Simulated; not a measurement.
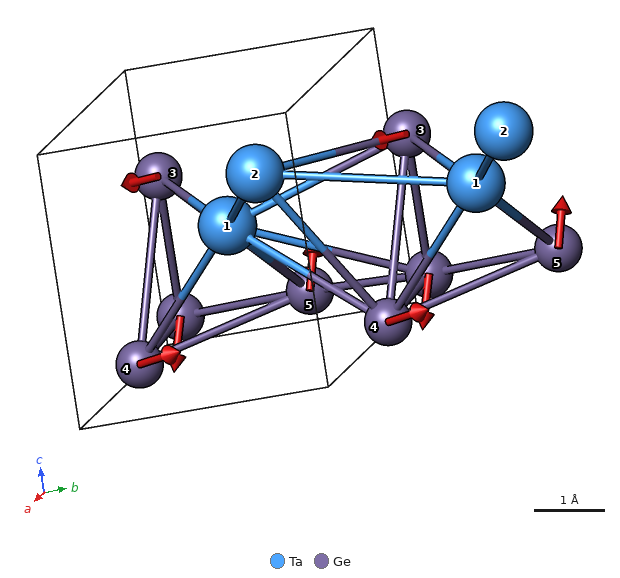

A relaxation of a crystal of TaGe2 (built on the cubic Laves (C15)_227 type) (coarse preliminary run). The starting structure is drawn; red arrows show the displacements (the part carried along by the change of the cell is left out), at their true length.

A ball-and-stick model of the cell of the calculation, reduced to other axes, repeated 1 × 2 × 1 with one cell outlined, seen slightly off an axis. Lengths and directions refer to the drawn axes.

Computed with DFT PBE, scalar-relativistic, plane waves, PAW.

Input file:
```yaml
crystal:
  lattice:
    - [0.0705909243, 3.8206866818, 3.8432659735]
    - [3.7441676699, 0.1008566907, 3.8130002071]
    - [3.7920031054, 3.838256351, 0.0530212551]
  atoms:
    - { symbol: Ta, position: [0.4948361412, 0.4926615358, 0.5030855546] }
    - { symbol: Ta, position: [0.7608952156, 0.7467123273, 0.7491832883] }
    - { symbol: Ge, position: [0.1199721889, 0.1326662514, 0.1137249686] }
    - { symbol: Ge, position: [0.6278290213, 0.1424594953, 0.1269888037] }
    - { symbol: Ge, position: [0.111882418, 0.1183817318, 0.6355923738] }
    - { symbol: Ge, position: [0.134585015, 0.6171186584, 0.1214250109] }
basis:
  ecutwfc: 420
kpoints:
  mp_grid: { grid: [6, 6, 6] }
hamiltonian:
  xc: pbe
scf:
  occupations: { method: gaussian, width: 0.1 }
output:
  forces: true
  stress: true
  eigenvalues: true
relax:
  adjacent_minimum: "off"
  f_tol: 0.015
  max_steps: 120
  cell: { stress_tol: 0.15 }
```

Command:
```bash
dft run input.yaml --threads 1 --pin off --max-ram 2560MiB --backend cpu --events-out ev --progress --plain --runs-dir out
```

Question: Atoms of which element are displaced furthest, and by how much?

Answer: Germanium: up to 0.93 Å, against 0.06 Å for tantalum.

Question: What did the optimiser do to the structure, and how much energy did it gain?

Answer: The atom that moves furthest relative to the cell is Ge4 (0.93 Å roughly along +b). Largest moves by element: Ge 0.93 Å, Ta 0.06 Å. The volume changes by −3.5 %, with a 5.228 → 5.123 Å (−2.0 %), b 5.302 → 5.987 Å (+12.9 %), c 5.345 → 5.124 Å (−4.1 %), α 60.9° → 54.3°, β 61.7° → 71.5°, γ 60.6° → 54.3°. Some distances before and after: Ge3–Ge4 4.541 → 3.139 Å, Ta2–Ge4 3.049 → 4.214 Å, Ta2–Ge3 3.143 → 4.214 Å, Ta1–Ge3 3.154 → 4.214 Å. The space group (tolerance 0.01 Å) goes from P1 (No. 1) to I-42d (No. 122). The energy falls by 766 meV per atom in 12 accepted moves (14 points after the start). The largest force component goes from 0.58 to 0.00043 eV/Å. Pressure: −1.18 GPa at the start and 0.03 GPa at the end. The SCF was repeated twice at an unchanged geometry on a basis and grid sized afresh for the cell, which shifted the energy by 3.3 meV per atom at most.

The PBE cell relaxation behind this (6 atoms in its input) took 20 min of wall time on one thread of Arm Neoverse V1, with a peak memory of 0.71 GiB. The host was shared, and the program was a development build.
